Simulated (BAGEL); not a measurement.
# HF/def2-SVP (density fitting with qzvpp-jkfit) run of CH4BFO2 (SMILES COB(O)F)

What is the vertical ionisation energy of CH4BFO2 at HF/def2-SVP (density fitting with qzvpp-jkfit)? 

The results are computed with BAGEL 1.2.2.

**1. The molecule**

CH4BFO2: 9 atoms, total charge 0, spin state singlet. As SMILES, `COB(O)F`. The coordinates come from a PBE0-D4/def2-TZVP relaxation. This is one conformer, not always the lowest.

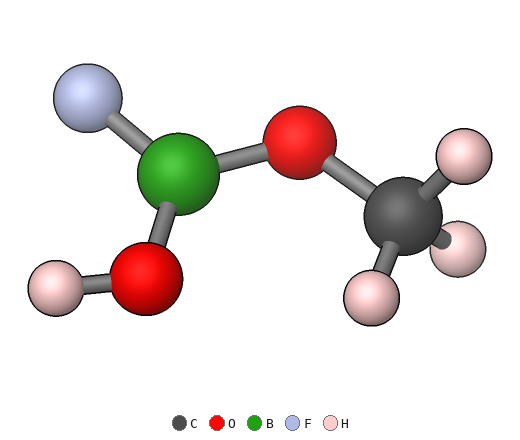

Viewed from a chosen angle; carbon dark grey, oxygen red, boron green, fluorine light blue, hydrogen pink.

**2. A single-point energy at HF/def2-SVP (density fitting with qzvpp-jkfit)**

File job.json:

```json
{ "bagel": [

{
  "title": "molecule",
  "basis": "svp",
  "df_basis": "qzvpp-jkfit",
  "angstrom": true,
  "geometry": [
    { "atom": "C", "xyz": [      -0.649300,       0.491300,      -1.085900 ] },
    { "atom": "O", "xyz": [      -0.487000,       0.689600,       0.304600 ] },
    { "atom": "B", "xyz": [       0.320400,      -0.085100,       1.049500 ] },
    { "atom": "O", "xyz": [       1.040400,      -1.114300,       0.524700 ] },
    { "atom": "F", "xyz": [       0.401500,       0.187700,       2.355300 ] },
    { "atom": "H", "xyz": [      -1.701500,       0.285200,      -1.291400 ] },
    { "atom": "H", "xyz": [      -0.040700,      -0.337700,      -1.451200 ] },
    { "atom": "H", "xyz": [      -0.363100,       1.407000,      -1.606600 ] },
    { "atom": "H", "xyz": [       1.567700,      -1.570100,       1.184000 ] }
  ]
},

{ "title": "hf", "charge": 0 },

{ "title": "print", "file": "orbitals.molden", "orbitals": true }

]}
```

Command:

```bash
BAGEL_NUM_THREADS=1 BAGEL job.json > job.out
```

Standard output:

```text
* using 1 threads per process

  ===============================================================
  ===============================================================

  *** Geometry ***

  { "atom" : "C", "xyz" : [     -1.226999,      0.928422,     -2.052054 ] },
  { "atom" : "O", "xyz" : [     -0.920297,      1.303155,      0.575611 ] },
  { "atom" : "B", "xyz" : [      0.605468,     -0.160816,      1.983268 ] },
  { "atom" : "O", "xyz" : [      1.966071,     -2.105722,      0.991539 ] },
  { "atom" : "F", "xyz" : [      0.758725,      0.354702,      4.450872 ] },
  { "atom" : "H", "xyz" : [     -3.215369,      0.538950,     -2.440392 ] },
  { "atom" : "H", "xyz" : [     -0.076912,     -0.638161,     -2.742371 ] },
  { "atom" : "H", "xyz" : [     -0.686160,      2.658845,     -3.036034 ] },
  { "atom" : "H", "xyz" : [      2.962524,     -2.967059,      2.237436 ] },

  Number of auxiliary basis functions:      453

  Since a DF basis is specified, we compute 2- and 3-index integrals:
    o Being stored without compression. Storage requirement is 0.029 GB

  Number of basis functions:       90
  Number of electrons      :       40

    * METHOD: MOLECULE                             0.21

  *** RHF ***

  === Nuclear Repulsion ===
   174.2211037082

      * DIIS with orbital gradients will be used.

  === RHF iteration (svp) ===
      0       -313.71585326          0.02013775           0.05
      1       -313.90267281          0.01199245           0.06
      2       -313.97237494          0.00122062           0.05
      3       -313.97344955          0.00026272           0.05
      4       -313.97348681          0.00008196           0.05
      5       -313.97349121          0.00002529           0.05
      6       -313.97349169          0.00000814           0.06
      7       -313.97349176          0.00000203           0.05
      8       -313.97349176          0.00000079           0.06
      9       -313.97349176          0.00000025           0.05
     10       -313.97349176          0.00000009           0.06
     11       -313.97349176          0.00000004           0.05
     12       -313.97349176          0.00000001           0.05
     13       -313.97349176          0.00000000           0.05
    * SCF iteration converged.

    * Permanent dipole moment:
           (   -0.298744,     0.517272,     0.536099) a.u.

    * METHOD: HF                                   0.94

    * METHOD: PRINT                                0.01

  ===============================================================
```

Wall time 1.4 s (1 thread of Intel Xeon 6975P-C (Granite Rapids), shared host); peak memory 0.12 GiB.

**3. The doublet cation at the same level**

File input.json:

```json
{ "bagel": [

{
  "title": "molecule",
  "basis": "svp",
  "df_basis": "qzvpp-jkfit",
  "angstrom": true,
  "geometry": [
    { "atom": "C", "xyz": [   -0.649300,    0.491300,   -1.085900 ] },
    { "atom": "O", "xyz": [   -0.487000,    0.689600,    0.304600 ] },
    { "atom": "B", "xyz": [    0.320400,   -0.085100,    1.049500 ] },
    { "atom": "O", "xyz": [    1.040400,   -1.114300,    0.524700 ] },
    { "atom": "F", "xyz": [    0.401500,    0.187700,    2.355300 ] },
    { "atom": "H", "xyz": [   -1.701500,    0.285200,   -1.291400 ] },
    { "atom": "H", "xyz": [   -0.040700,   -0.337700,   -1.451200 ] },
    { "atom": "H", "xyz": [   -0.363100,    1.407000,   -1.606600 ] },
    { "atom": "H", "xyz": [    1.567700,   -1.570100,    1.184000 ] }
  ]
},
{ "title": "uhf", "charge": 1, "nopen": 1 },
{ "title": "print", "file": "orbitals.molden", "orbitals": true }

]}
```

Command:

```bash
BAGEL_NUM_THREADS=1 BAGEL input.json > input.out
```

Standard output:

```text
* using 1 threads per process

  ===============================================================
  ===============================================================

  *** Geometry ***

  { "atom" : "C", "xyz" : [     -1.226999,      0.928422,     -2.052054 ] },
  { "atom" : "O", "xyz" : [     -0.920297,      1.303155,      0.575611 ] },
  { "atom" : "B", "xyz" : [      0.605468,     -0.160816,      1.983268 ] },
  { "atom" : "O", "xyz" : [      1.966071,     -2.105722,      0.991539 ] },
  { "atom" : "F", "xyz" : [      0.758725,      0.354702,      4.450872 ] },
  { "atom" : "H", "xyz" : [     -3.215369,      0.538950,     -2.440392 ] },
  { "atom" : "H", "xyz" : [     -0.076912,     -0.638161,     -2.742371 ] },
  { "atom" : "H", "xyz" : [     -0.686160,      2.658845,     -3.036034 ] },
  { "atom" : "H", "xyz" : [      2.962524,     -2.967059,      2.237436 ] },

  Number of auxiliary basis functions:      453

  Since a DF basis is specified, we compute 2- and 3-index integrals:
    o Being stored without compression. Storage requirement is 0.029 GB

  Number of basis functions:       90
  Number of electrons      :       40

    * METHOD: MOLECULE                             0.20

  *** Open-shell HF ***

  === Nuclear Repulsion ===
   174.2211037082

      * DIIS with orbital gradients will be used.

  === UHF iteration (svp) ===
      0       -313.28978680          0.03881288           0.10
      1       -313.47535256          0.02513263           0.10
      2       -313.53285886          0.01431629           0.11
      3       -313.56524021          0.00319812           0.12
      4       -313.57434450          0.00228771           0.11
      5       -313.58103890          0.00141847           0.11
      6       -313.58321524          0.00101338           0.11
      7       -313.58349413          0.00025093           0.11
      8       -313.58353702          0.00006429           0.11
      9       -313.58354279          0.00002447           0.11
     10       -313.58354659          0.00001159           0.11
     11       -313.58354777          0.00000576           0.11
     12       -313.58354821          0.00000294           0.11
     13       -313.58354836          0.00000103           0.11
     14       -313.58354837          0.00000065           0.10
     15       -313.58354838          0.00000040           0.10
     16       -313.58354838          0.00000033           0.10
     17       -313.58354838          0.00000025           0.10
     18       -313.58354838          0.00000021           0.11
     19       -313.58354838          0.00000018           0.10
     20       -313.58354838          0.00000015           0.10
     21       -313.58354838          0.00000012           0.10
     22       -313.58354838          0.00000010           0.11
     23       -313.58354838          0.00000006           0.12
     24       -313.58354838          0.00000003           0.12
     25       -313.58354838          0.00000002           0.12
     26       -313.58354838          0.00000001           0.12
     27       -313.58354838          0.00000001           0.12
    * SCF iteration converged.

    * S^2 (UHF) is 0.7622

    * Permanent dipole moment:
           (    0.503378,    -0.165020,     1.570805) a.u.

    * METHOD: UHF                                  3.18

    * METHOD: PRINT                                0.01

  ===============================================================
```

It took 3.6 s on 1 thread of Intel Xeon 6975P-C (Granite Rapids), shared host; peak memory 0.12 GiB.

**4. Results**

Level: HF/def2-SVP (density fitting with qzvpp-jkfit).

```
                                          quantity          value
                     singlet CH4BFO2: total energy  -313.97349 Eh
                    singlet CH4BFO2: dipole moment         2.04 D
                      singlet CH4BFO2: HOMO energy      -12.81 eV
                      singlet CH4BFO2: LUMO energy        4.68 eV
                    singlet CH4BFO2: HOMO–LUMO gap       17.49 eV
                      doublet cation: total energy  -313.58355 Eh
                              doublet cation: ⟨S²⟩          0.762
vertical ionisation energy (to the doublet cation)      10.611 eV
```

What this shows: Removing an electron at fixed nuclei costs 10.61 eV (245 kcal/mol). The negative HOMO energy of the first species, 12.81 eV, lies 2.19 eV above that difference.
